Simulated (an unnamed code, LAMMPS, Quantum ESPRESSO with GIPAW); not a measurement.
# Si4Al4H10O19: 17O MQMAS, from peak positions to sites

The model is a hydrous aluminosilicate glass of 37 atoms, Si4Al4H10O19, relaxed by DFT; shifts by GIPAW (PBE, against liquid water), field gradients by PAW. The triple-quantum MAS spectrum is simulated at 14.1 T (81.4 MHz, spin 5/2), sheared, with both axes in ppm so that δ_F1 = δ_iso − (10/17) δ_QIS and the centre of gravity δ_F2 = δ_iso + δ_QIS.

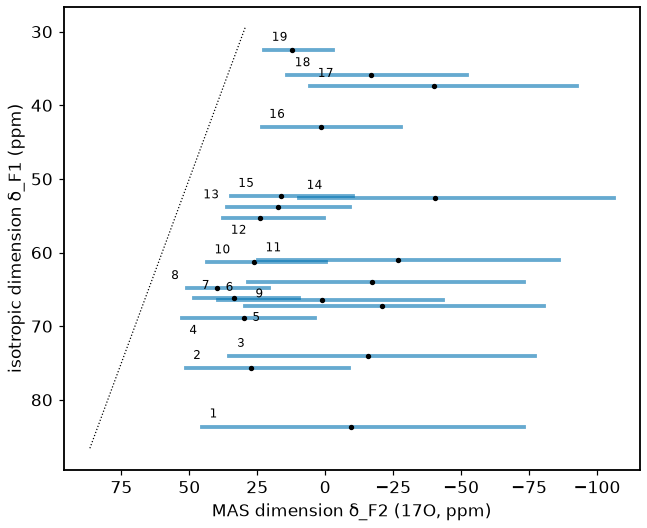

Each bar is the ridge of one atom, or of like atoms, drawn over its width; the dot is its centre of gravity, and the dotted line is δ_F1 = δ_F2.

```csv
ridge,atoms,δ_F1 (ppm),δ_F2 (ppm)
1,1,83.63,-9.39
2,1,75.69,27.20
3,1,74.05,-15.63
4,1,68.96,29.90
5,1,67.22,-20.84
6,1,66.44,1.05
7,1,66.18,33.73
8,1,64.84,39.67
9,1,64.01,-17.04
10,1,61.34,26.05
11,1,61.07,-26.71
12,1,55.37,23.84
13,1,53.88,17.40
14,1,52.58,-40.42
15,1,52.32,16.09
16,1,42.95,1.65
17,1,37.38,-39.96
18,1,35.93,-16.77
19,1,32.48,12.12
```

Q: What are the isotropic shift and the quadrupolar product behind each ridge?

δ_iso = (17 δ_F1 + 10 δ_F2) / 27 and δ_QIS = (17/27)(δ_F2 − δ_F1) = −6000 (P_Q/ν0)² ppm, with P_Q = |C_Q| (1 + η²/3)^½.

```csv
ridge,δ_iso (ppm),P_Q (MHz),surroundings in the model,mean bond (Å),bridge angle (°)
1,49.2,8.04,bridging Al-OH-Si,1.858,130
2,57.7,5.81,bridging Si-O-Si,1.642,128
3,40.8,7.90,bridging Al-OH-Si,1.807,130
4,54.5,5.21,bridging Si-O-Si,1.663,125
5,34.6,7.83,Si-OH,1.661,-
6,42.2,6.74,Si-OH,1.655,-
7,54.2,4.75,bridging Al-O-Si,1.679,161
8,55.5,4.18,bridging Al-O-Si,1.671,144
9,34.0,7.51,Si-OH,1.687,-
10,48.3,4.96,bridging Al-O-Si,1.670,158
11,28.6,7.81,Si-OH,1.659,-
12,43.7,4.68,bridging Al-O-Si,1.662,143
13,40.4,5.04,bridging Al-O-Si,1.671,151
14,18.1,8.04,Al-OH,1.737,-
15,38.9,5.02,bridging Al-O-Si,1.691,154
16,27.7,5.36,bridging Al-OH-Al,1.823,146
17,8.7,7.33,bridging Al-OH-Al,1.820,116
18,16.4,6.05,bridging Al-OH-Al,1.806,122
19,24.9,3.76,bridging Al-O-Al,1.735,145
```

The last columns come from the model and can't be read from the spectrum alone. Sites with P_Q over about 8 MHz are hard to excite and would be weak in a measured spectrum. A cell this small, quenched at 10 K/ps, samples local units but gives no reliable shares of them. The protons were placed by hand on the quenched network, so some sit on bridging oxygens, where a real glass might have hydrolysed the bridge. In tests on four oxide crystals this set-up gave field gradients 4 to 9 % above those of a second PAW code at oxygen, and 6 % below at Al in corundum. The k mesh (2×2×2, shifted) is coarse and was not converged for this cell. The reference line of 17O has a scatter of 5.0 ppm.

Wall times in the study that this comes from, which may hold more runs than are used here (PBE, Al4Si4H10O19, 37 atoms, k-mesh 2×2×2), on shared hosts:

| program | run | cutoff | hardware | wall time |
| --- | --- | --- | --- | --- |
| unnamed code | SCF and fields at the nuclei | 420 eV | 4 threads of Arm Neoverse V1 | 13 s |

Each time is that of one step. Some steps read the files of earlier runs, which need not all be listed here.

[Logs are printed without paths, hosts, clocks, repeated set-up lines and the standing remarks that a program may print on its own settings, such as how far it seeks lower states.]

[Hosts, paths, dates, database ids (printed as entryN), source tags and the programs' standing remarks are cut or masked in the printed files.]

[Where a shifted k mesh is named, it is that of the shielding runs; field gradients and relaxations by the unnamed code can have run on the unshifted mesh.]

[This study's Quantum ESPRESSO runs used a patched development version (8.0dev).]
